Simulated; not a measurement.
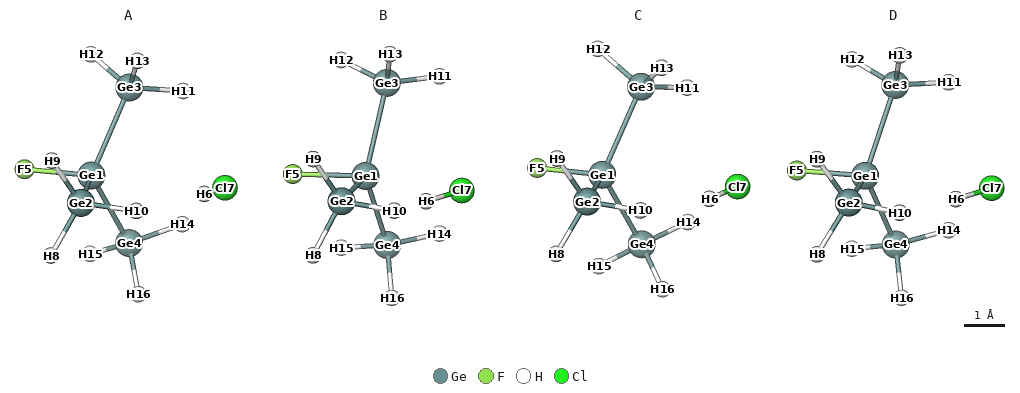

4 geometries from one relaxation of Ge4H10ClF (started from a transition state, displaced along its imaginary mode), in shuffled order. A ball-and-stick model, seen from a free direction.

Level of theory: RKS PBE0-D4/def2-TZVP. Set-up: force threshold 0.005 eV/Å; at most 200 steps.

**Put them in the order of the run, from the start to the converged end.**

B, D, A, C. They are steps 0, 3, 6, 22, at +19.6 kcal/mol, +2.02 kcal/mol, +0.66 kcal/mol relative to the last. The atom that moves furthest after the best rigid fit is H6 (0.74 Å). By element the largest moves are H 0.74 Å, F 0.63 Å, Cl 0.62 Å, Ge 0.47 Å. Some distances before and after: Ge2–H6 2.136 → 3.098 Å, Ge2–Cl7 3.186 → 4.021 Å, Ge1–Cl7 2.777 → 3.591 Å, Ge1–F5 1.847 → 1.768 Å. Bond angles that change, for instance: Ge2–Ge1–F5 80.6° → 102.3°, Ge1–Ge2–H8 116.8° → 110.9°, Ge2–Ge1–Ge4 119.0° → 113.4°. After 21 accepted moves (22 points after the start) the energy has fallen by 19.6 kcal/mol. Largest force component: 1.8 eV/Å at the start, 0.0045 eV/Å at the end. The line search rejected the trial step at point 8 of the run, counted from 0. The run took about 90 s of wall time on a shared GPU.

Hardware used: one NVIDIA H100 GPU, with 4 threads of AMD EPYC 7R13. The host and GPU were shared with other jobs. The program was a development build.
